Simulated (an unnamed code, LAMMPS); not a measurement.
# Hybrid functionals on Al2O3 with crystalline order left by the classical run (115 atoms), part 3 of 4

What does exact exchange change in Al2O3 with crystalline order left by the classical run (115 atoms)?

unnamed code; Kohn-Sham DFT, PBE, PAW (set soft_2), plane waves.

The cell: 46 Al and 69 O. The quench rate of 25 K/ps far exceeds what a furnace or splat quench reaches. The network of bonds at the start is that of the classical potential that made the cell. The Brillouin zone is sampled at Γ only, in a cell whose shortest periodic width is 11 Å.

So far. Step 6 (Functional LDA): Forces differ from the reference by 106 meV/Å r.m.s., 11 % of their size; the pressure by -9.8 GPa and the gap by -0.13 eV. Step 7 (Functional HSE06, support functions): Forces differ from the reference by 97 meV/Å r.m.s., 10 % of their size; the pressure by -6.1 GPa and the gap by +1.7 eV. It took 14 min and 13 cycles; the reference's time can't be set against it, since the two runs asked for unlike analyses.

**8. Functional PBE0**

PBE0 mixes in a quarter of exact exchange at all ranges.

This step: Kohn-Sham DFT, PBE0, PAW (set soft_2), plane waves (unnamed code).

input.yaml reads:

```yaml
crystal:
  lattice:
    - [10.62827, 0.0, 0.0]
    - [0.0, 10.62827, 0.0]
    - [0.0, 0.0, 10.62827]
  atoms:
    [... the 115 atom lines of step 3 ...]
kpoints:
  mp_grid: { grid: [1, 1, 1] }
hamiltonian:
  xc: pbe0
scf:
  occupations: { method: fixed }
output:
  forces: true
  stress: true
  populations: true
  dos:
    method: { smearing: { sigma: 0.08 } }
    de: 0.1
    projected: { site_lists: { Al: [Al], O: [O] } }
  eigenvalues: true
```

Run with:

```
$ dft run input.yaml --threads 4 --pin off --max-ram 15872MiB --backend cpu --events-out ev --progress --plain --runs-dir out
```

Numbers of over 12 decimals in the logs are rounded to 6 here.

What it wrote:

```text
[...]
Crystal: 115 atoms, lattice volume = 1200.571 Å³
Basis set: ecut = 420 eV, 23583 PW (Γ), exchange–correlation on 144×144×144 points (8 copies of the dense FFT grid, shifted against one another)
Bands: 391, of which v1, the nominal top of the filled ones, is band 276 counted from 1 (275 counted from 0)
Symmetry: 1 space group operations
[...]
k-points: 1
[...]
SCF iter   1: F=—  HF=-64027.502755 eV  |F-HF|=—  |Δ(HF+E_count)|=         —  Δρ=2.61e-3  dr2=1.29e-1  ethr=1.77e-3  ⟨swp⟩=11.0  Hψ=2247  notcnv=0
[...]
SCF iter   4: F=-64027.517912 eV  HF=-64027.517739 eV  |F-HF|=1.72e-4  |Δ(HF+E_count)|=   3.94e-3  Δρ=2.96e-4  dr2=6.34e-4  ethr=6.02e-7  ⟨swp⟩=4.0  Hψ=1060  notcnv=0
SCF 1 stopped early in 4 iterations: F = -64027.517912 eV  dr2 = 6.34e-4
[...]
Frozen-core exchange: fock
SCF iter   1: F=—  HF=-64056.717571 eV  |F-HF|=—  |Δ(HF+E_count)|=         —  Δρ=6.48e-3  dr2=3.68e-1  ethr=1.15e-6  ⟨swp⟩=11.0  Hψ=2312  notcnv=0
[...]
SCF iter   5: F=—  HF=-64056.807249 eV  |F-HF|=—  |Δ(HF+E_count)|=   3.71e-3  Δρ=2.28e-4  dr2=6.21e-4  ethr=4.68e-8  ⟨swp⟩=5.0  Hψ=1398  notcnv=0
SCF iter   6: F=-64056.807095 eV  HF=-64056.807105 eV  |F-HF|=1.00e-5  |Δ(HF+E_count)|=   1.44e-4  Δρ=3.27e-5  dr2=4.45e-5  ethr=4.68e-8  ⟨swp⟩=4.0  Hψ=1214  notcnv=0
SCF 2 stopped early in 6 iterations: F = -64056.807095 eV  dr2 = 4.45e-5
[...]
hybrid outer 1: dexx = +2.475e-1 eV, tail = 2.77e-4 eV
Frozen-core exchange: fock
SCF iter   1: F=—  HF=-64056.806073 eV  |F-HF|=—  |Δ(HF+E_count)|=         —  Δρ=5.38e-5  dr2=2.92e-5  ethr=2.51e-7  ⟨swp⟩=7.0  Hψ=1048  notcnv=0
[...]
SCF iter   5: F=—  HF=-64056.806072 eV  |F-HF|=—  |Δ(HF+E_count)|=   5.37e-8  Δρ=1.47e-6  dr2=1.86e-8  ethr=3.07e-12  ⟨swp⟩=13.0  Hψ=1536  notcnv=0
SCF iter   6: F=-64056.806072 eV  HF=-64056.806072 eV  |F-HF|=8.73e-11  |Δ(HF+E_count)|=   5.01e-9  Δρ=2.01e-7  dr2=4.04e-10  ethr=4.05e-12 (applied; sched 3.07e-12)  ⟨swp⟩=3.0  Hψ=970  notcnv=0
SCF 3 converged in 6 iterations: F = -64056.806072 eV  dr2 = 4.04e-10
[...]
Free energy (F): -64056.806072 eV
Frozen-core exchange: fock
[...]
Internal energy: -64056.806072 eV  (E = F + TS)
E sigma→0 (E₀):  -64056.806072 eV
Fermi energy:    4.311320 eV
[...]
Σ components = -64056.806072   (vs F -64056.806072, Δ=7.28e-12)
--- Forces (eV/Å), atoms counted from 1 ---
  atom   1  Al     0.24245175     0.11288154    -0.04436384
  atom   2  Al    -0.87404455     0.76505409    -0.93832253
  atom   3  Al     0.88399450     0.17153880     0.85662416
  atom   4  Al     0.55852954    -0.81782368     0.31906790
[...]
atom 115  O      0.46436995    -0.62565483    -1.01009764
  max |Σ_I F_I| component: 8.16e-4 eV/Å
--- Stress (GPa, compression-positive) ---
       10.864731       1.172014       0.098040
        1.172009       8.369251       0.259840
        0.098036       0.259829       3.505202
  P = ⅓ Tr σ = 7.5797 GPa (75.797 kbar)
--- Band table (eV) ---
[...]
--- Löwdin populations: 115 sites ---
  site symbol       q [e]
     0     Al      1.6204
     1     Al      1.6176
     2     Al      1.5675
[...]
114      O      6.8599
  spilling = 0.008888 (of n_electrons = 552.000000)
```

It took 3.8 min on 4 threads of Intel Xeon Platinum 8259CL at 2.50GHz (Skylake/Cascade Lake), shared host; peak memory 4 GiB.

Forces differ from the reference by 98 meV/Å r.m.s., 10 % of their size; the pressure by -6.1 GPa and the gap by +2.5 eV. It took 3.8 min and 16 cycles; the reference's time can't be set against it, since the two runs asked for unlike analyses.

**9. Functional PBEsol**

PBEsol restores the gradient expansion of exchange for slowly varying densities and usually gives shorter bonds in solids than PBE.

This step: Kohn-Sham DFT, PBEsol, PAW (set soft_2), plane waves (unnamed code).

input.yaml: that of step 8 with these lines changed.

```diff
@@ -10,3 +10,3 @@
 hamiltonian:
-  xc: pbe0
+  xc: pbesol
 scf:
```

What it wrote:

```text
[...]
Crystal: 115 atoms, lattice volume = 1200.571 Å³
Basis set: ecut = 420 eV, 23583 PW (Γ), exchange–correlation on 144×144×144 points (8 copies of the dense FFT grid, shifted against one another)
Bands: 391, of which v1, the nominal top of the filled ones, is band 276 counted from 1 (275 counted from 0)
Symmetry: 1 space group operations
[...]
k-points: 1
[...]
SCF iter   1: F=—  HF=-62980.059148 eV  |F-HF|=—  |Δ(HF+E_count)|=         —  Δρ=1.34e-2  dr2=1.76e0  ethr=1.77e-3  ⟨swp⟩=5.0  Hψ=1419  notcnv=0  defer=111
[...]
SCF iter   9: F=—  HF=-62979.525041 eV  |F-HF|=—  |Δ(HF+E_count)|=   1.04e-6  Δρ=5.22e-6  dr2=2.62e-7  ethr=1.81e-11  ⟨swp⟩=23.0  Hψ=2732  notcnv=0
SCF iter  10: F=-62979.525041 eV  HF=-62979.525041 eV  |F-HF|=3.11e-8  |Δ(HF+E_count)|=   4.44e-8  Δρ=1.31e-6  dr2=2.31e-8  ethr=1.81e-11  ⟨swp⟩=3.0  Hψ=1234  notcnv=0
SCF 1 converged in 10 iterations: F = -62979.525041 eV  dr2 = 2.31e-8
[...]
SCF converged after 10 iterations
Free energy (F): -62979.525041 eV
[...]
Internal energy: -62979.525041 eV  (E = F + TS)
E sigma→0 (E₀):  -62979.525041 eV
Fermi energy:    5.859525 eV
[...]
Σ components = -62979.525041   (vs F -62979.525041, Δ=0.00e0)
--- Forces (eV/Å), atoms counted from 1 ---
  atom   1  Al     0.21674406     0.06403306    -0.04748722
  atom   2  Al    -0.79291795     0.76058758    -0.93698718
  atom   3  Al     0.89460200     0.23320562     0.85917648
  atom   4  Al     0.51772428    -0.83829118     0.41694714
[...]
atom 115  O      0.54410094    -0.68880271    -0.93071509
  max |Σ_I F_I| component: 9.56e-5 eV/Å
--- Stress (GPa, compression-positive) ---
       12.896345       1.089172       0.107282
        1.089170      10.407900       0.111297
        0.107279       0.111291       5.356435
  P = ⅓ Tr σ = 9.5536 GPa (95.536 kbar)
--- Band table (eV) ---
[...]
--- Löwdin populations: 115 sites ---
  site symbol       q [e]
     0     Al      1.6941
     1     Al      1.6922
     2     Al      1.6436
[...]
114      O      6.8113
  spilling = 0.008737 (of n_electrons = 552.000000)
```

The job ended after 16 s (4 threads; peak memory 1.6 GiB; 58 s of CPU time).

Forces differ from the reference by 33 meV/Å r.m.s., 3.5 % of their size; the pressure by -4.1 GPa and the gap by -0.10 eV.

**10. Functional B3LYP**

B3LYP mixes in a fifth of exact exchange at all ranges, with LYP correlation.

This step: Kohn-Sham DFT, B3LYP, PAW (set soft_2), plane waves (unnamed code).

input.yaml: that of step 9 with these lines changed.

```diff
@@ -10,3 +10,3 @@
 hamiltonian:
-  xc: pbesol
+  xc: b3lyp
 scf:
```

What it wrote:

```text
[...]
Crystal: 115 atoms, lattice volume = 1200.571 Å³
Basis set: ecut = 420 eV, 23583 PW (Γ), exchange–correlation on 144×144×144 points (8 copies of the dense FFT grid, shifted against one another)
Bands: 391, of which v1, the nominal top of the filled ones, is band 276 counted from 1 (275 counted from 0)
Symmetry: 1 space group operations
[...]
k-points: 1
[...]
SCF iter   1: F=—  HF=-64317.853223 eV  |F-HF|=—  |Δ(HF+E_count)|=         —  Δρ=1.70e-2  dr2=2.38e0  ethr=1.77e-3  ⟨swp⟩=11.0  Hψ=2218  notcnv=0
[...]
SCF iter   4: F=—  HF=-64317.166813 eV  |F-HF|=—  |Δ(HF+E_count)|=   3.60e-3  Δρ=6.80e-4  dr2=3.40e-3  ethr=1.52e-6  ⟨swp⟩=4.0  Hψ=1022  notcnv=0
SCF iter   5: F=-64317.167037 eV  HF=-64317.167034 eV  |F-HF|=3.25e-6  |Δ(HF+E_count)|=   2.21e-4  Δρ=1.06e-4  dr2=8.53e-5  ethr=6.16e-7  ⟨swp⟩=3.0  Hψ=1089  notcnv=0
SCF 1 stopped early in 5 iterations: F = -64317.167037 eV  dr2 = 8.53e-5
[...]
Frozen-core exchange: fock
SCF iter   1: F=—  HF=-64366.965250 eV  |F-HF|=—  |Δ(HF+E_count)|=         —  Δρ=5.41e-3  dr2=2.75e-1  ethr=1.55e-7  ⟨swp⟩=12.0  Hψ=2606  notcnv=0
[...]
SCF iter   5: F=—  HF=-64366.971511 eV  |F-HF|=—  |Δ(HF+E_count)|=   1.59e-3  Δρ=1.35e-4  dr2=2.56e-4  ethr=1.55e-7  ⟨swp⟩=4.0  Hψ=1323  notcnv=0
SCF iter   6: F=-64366.972312 eV  HF=-64366.972323 eV  |F-HF|=1.13e-5  |Δ(HF+E_count)|=   8.12e-4  Δρ=5.25e-5  dr2=2.78e-5  ethr=3.03e-8  ⟨swp⟩=6.0  Hψ=1327  notcnv=0
SCF 2 stopped early in 6 iterations: F = -64366.972312 eV  dr2 = 2.78e-5
[...]
hybrid outer 1: dexx = +1.255e-1 eV, tail = 1.51e-4 eV
Frozen-core exchange: fock
SCF iter   1: F=—  HF=-64366.971915 eV  |F-HF|=—  |Δ(HF+E_count)|=         —  Δρ=3.60e-5  dr2=1.29e-5  ethr=1.37e-7  ⟨swp⟩=7.0  Hψ=916  notcnv=0
[...]
SCF iter   5: F=-64366.971913 eV  HF=-64366.971913 eV  |F-HF|=1.67e-9  |Δ(HF+E_count)|=   1.03e-8  Δρ=6.99e-7  dr2=5.86e-9  ethr=6.98e-12  ⟨swp⟩=4.0  Hψ=988  notcnv=0
SCF 3 converged in 5 iterations: F = -64366.971913 eV  dr2 = 5.86e-9
[...]
Free energy (F): -64366.971914 eV
Frozen-core exchange: fock
[...]
Internal energy: -64366.971914 eV  (E = F + TS)
E sigma→0 (E₀):  -64366.971914 eV
Fermi energy:    4.763205 eV
[...]
Σ components = -64366.971914   (vs F -64366.971914, Δ=-7.28e-12)
--- Forces (eV/Å), atoms counted from 1 ---
  atom   1  Al     0.17359333     0.10146959    -0.05819885
  atom   2  Al    -0.82221115     0.72927749    -0.88727769
  atom   3  Al     0.82504735     0.14151610     0.88656591
  atom   4  Al     0.56695635    -0.77215336     0.25254417
[...]
atom 115  O      0.45849460    -0.56572907    -1.01705725
  max |Σ_I F_I| component: 9.08e-4 eV/Å
--- Stress (GPa, compression-positive) ---
       13.555568       1.200711       0.125063
        1.200720      11.258607       0.266876
        0.125068       0.266890       6.311321
  P = ⅓ Tr σ = 10.3752 GPa (103.752 kbar)
--- Band table (eV) ---
[...]
--- Löwdin populations: 115 sites ---
  site symbol       q [e]
     0     Al      1.6077
     1     Al      1.6071
     2     Al      1.5601
[...]
114      O      6.8680
  spilling = 0.008556 (of n_electrons = 552.000000)
```

It took 3.7 min on 4 threads; peak memory 4 GiB.

Forces differ from the reference by 115 meV/Å r.m.s., 12 % of their size; the pressure by -3.3 GPa and the gap by +2.1 eV. It took 3.7 min and 16 cycles; the reference's time can't be set against it, since the two runs asked for unlike analyses.

**11. The ladder side by side**

Differences are against the plane-wave reference (Kohn-Sham DFT, PBE, PAW (set soft_2), plane waves), whose r.m.s. force component is 0.961 eV/Å. Times are for 4 threads of Intel Xeon Platinum 8259CL at 2.50GHz (Skylake/Cascade Lake), shared host. The reference's time includes grids, which some other runs skip.

| run | Δ force, r.m.s. (meV/Å) | share of r.m.s. force (%) | Δ pressure (GPa) | Δ gap (eV) | cycles | time | host memory (GiB) |
| --- | --- | --- | --- | --- | --- | --- | --- |
| reference | - | - | - | - | 10 | 20 s | 1.6 |
| functional HSE06 | 97.1 | 10.1 | -6.03 | 1.71 | 15 | 3.7 min | 4.0 |
| functional r2SCAN (500 eV) | 76.1 | 7.92 | -5.62 | 0.608 | 9 | 39 s | 3.3 |
| functional LDA | 106 | 11.0 | -9.75 | -0.128 | 10 | 15 s | 1.6 |
| functional HSE06, support functions | 97.4 | 10.1 | -6.06 | 1.71 | 13 | 14 min | 12 |
| functional PBE0 | 97.8 | 10.2 | -6.11 | 2.46 | 16 | 3.8 min | 4.0 |
| functional PBEsol | 33.4 | 3.48 | -4.13 | -0.101 | 10 | 16 s | 1.6 |
| functional B3LYP | 115 | 12.0 | -3.31 | 2.10 | 16 | 3.7 min | 4.0 |

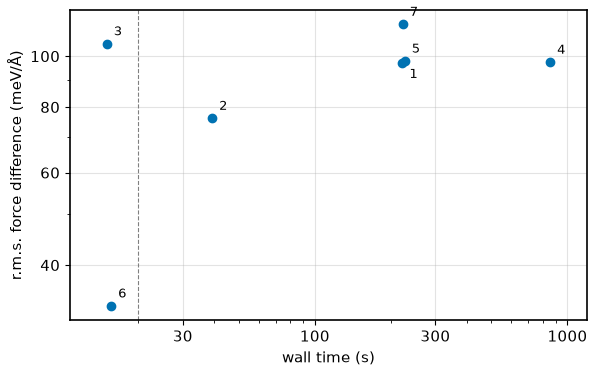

Force difference from the reference against wall time; the dashed line marks the reference's time. Points: 1 functional HSE06; 2 functional r2SCAN (500 eV); 3 functional LDA; 4 functional HSE06, support functions; 5 functional PBE0; 6 functional PBEsol; 7 functional B3LYP.

**12. What the reference run shows**

With the settings judged, the reference run is read for its physics.

Neighbours are counted within 2.48 Å (O-Al).

Length of the force by element and coordination:

| element | coordination | atoms | mean length of the force (eV/Å) | spread | least | most |
| --- | --- | --- | --- | --- | --- | --- |
| Al | all | 46 | 1.65 | 0.714 | 0.213 | 3.22 |
| Al | 4 | 25 | 1.89 | 0.675 | 1.01 | 3.22 |
| Al | 5 | 11 | 1.43 | 0.705 | 0.213 | 3.19 |
| Al | 6 | 10 | 1.28 | 0.570 | 0.415 | 2.25 |
| O | all | 69 | 1.42 | 0.683 | 0.354 | 3.30 |
| O | 2 | 7 | 2.25 | 0.632 | 1.21 | 3.24 |
| O | 3 | 47 | 1.31 | 0.584 | 0.354 | 2.97 |
| O | 4 | 15 | 1.36 | 0.727 | 0.596 | 3.30 |

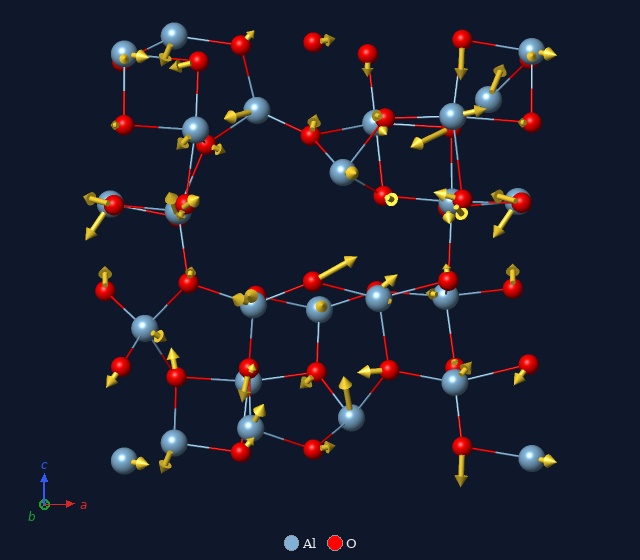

Forces as arrows; the longest in the cell is 3.30 eV/Å. Drawn is a slice 4 Å thick, seen along the normal of the ac plane. Bonds to atoms that aren't drawn are left out.

Löwdin charges by element and coordination (they lack the spilled electrons, 0.041 e an atom on average):

| element | coordination | atoms | mean charge (e) | spread | least | most |
| --- | --- | --- | --- | --- | --- | --- |
| Al | all | 46 | 1.37 | 0.0397 | 1.28 | 1.43 |
| Al | 4 | 25 | 1.40 | 0.0173 | 1.36 | 1.43 |
| Al | 5 | 11 | 1.35 | 0.0236 | 1.32 | 1.39 |
| Al | 6 | 10 | 1.31 | 0.0203 | 1.28 | 1.35 |
| O | all | 69 | -0.843 | 0.0229 | -0.902 | -0.792 |
| O | 2 | 7 | -0.889 | 0.0086 | -0.902 | -0.875 |
| O | 3 | 47 | -0.845 | 0.013 | -0.881 | -0.817 |
| O | 4 | 15 | -0.817 | 0.0129 | -0.836 | -0.792 |

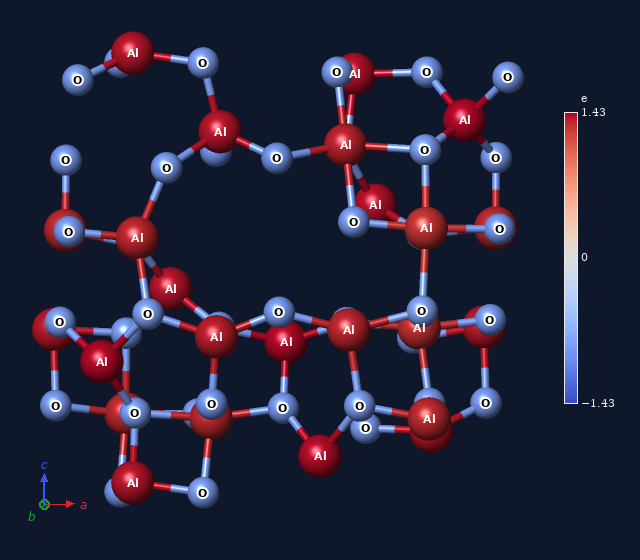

Atoms coloured by Löwdin charge. Drawn is a slice 4 Å thick, seen along the normal of the ac plane.

States in the cell by windows of 1 eV, zero at the Fermi level; the larger projections on atomic orbitals stand beside the total:

| from (eV) | to (eV) | total | O p | Al p | O s |
| --- | --- | --- | --- | --- | --- |
| -18 | -17 | 52.0 | 0.2 | 8.4 | 41.7 |
| -17 | -16 | 18.2 | 0.1 | 2.4 | 15.1 |
| -16 | -15 | 2.0 | 0.0 | 0.3 | 1.6 |
| -15 | -8 | 0.0 | 0.0 | 0.0 | 0.0 |
| -8 | -7 | 13.1 | 9.9 | 0.9 | 0.2 |
| -7 | -6 | 43.3 | 32.8 | 3.7 | 1.0 |
| -6 | -5 | 52.2 | 40.8 | 6.8 | 1.3 |
| -5 | -4 | 61.5 | 50.9 | 7.3 | 1.2 |
| -4 | -3 | 71.4 | 63.1 | 5.7 | 1.0 |
| -3 | -2 | 77.4 | 71.9 | 3.3 | 0.7 |
| -2 | -1 | 62.5 | 59.5 | 1.6 | 0.4 |
| -1 | 0 | 31.5 | 30.1 | 0.7 | 0.2 |
| 0 | 1 | 1.2 | 1.1 | 0.0 | 0.0 |
| 1 | 3 | 0.0 | 0.0 | 0.0 | 0.0 |
| 3 | 4 | 2.0 | 0.1 | 0.2 | 0.6 |
| 4 | 5 | 3.2 | 0.6 | 1.5 | 0.4 |

The curve was stored every 0.10 eV, coarse against its broadening of 0.08 eV, so these counts are rough.

With fixed occupations the program's Fermi level is the highest filled level; weight inside the gap is the broadening of levels at its edges.

Between -20 and -18 eV lie 66 more states.

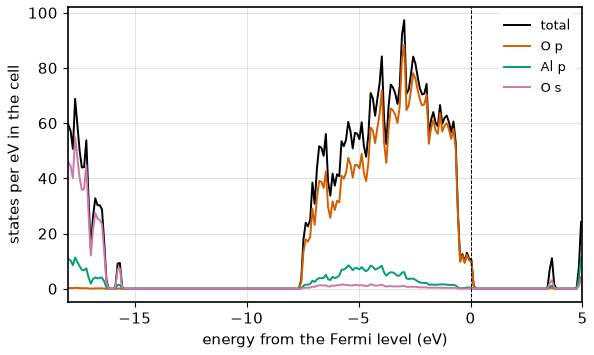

Total and projected density of states, with the broadening of the input.

The levels nearest the highest filled one (over half full), pooled over k-points and spins:

| level less the highest filled one (eV) | occupation |
| --- | --- |
| -0.642 | 2 |
| -0.627 | 2 |
| -0.531 | 2 |
| -0.346 | 2 |
| -0.170 | 2 |
| 0 | 2 |
| 3.61 | 0 |
| 4.92 | 0 |
| 4.95 | 0 |
| 5.50 | 0 |
| 5.55 | 0 |
| 5.77 | 0 |

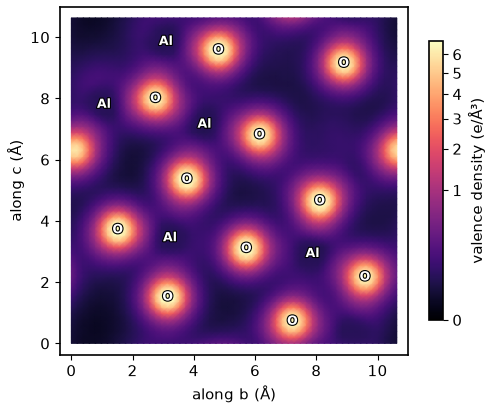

Valence density in the bc plane at fractional x = 0.011, with atoms of Al and O within 0.2 Å of it. It is the smooth field of the valence electrons, not physical close to the nuclei. The map starts off the cell's origin, so that atoms lie inside it. The colour scale is stretched toward low values.

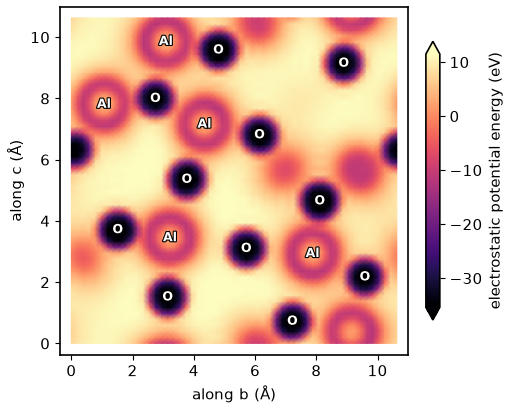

Electrostatic potential energy in the bc plane at fractional x = 0.011, with atoms of Al and O within 0.2 Å of it. With pseudopotentials it is smooth inside the atoms' cores, unlike the true potential. The map starts off the cell's origin, so that atoms lie inside it.

Mean Löwdin charges: Al +1.37, O -0.84 e (they miss 0.85 % of the electrons, so they add up to more than the cell's charge).

(Continued in part 4 of 4.)

[Logs are printed without paths, hosts, clocks, repeated set-up lines and the standing remarks that a program may print on its own settings, such as how far it seeks lower states.]

[Hosts, paths, dates, database ids (printed as entryN), source tags and the programs' standing remarks are cut or masked in the printed files.]
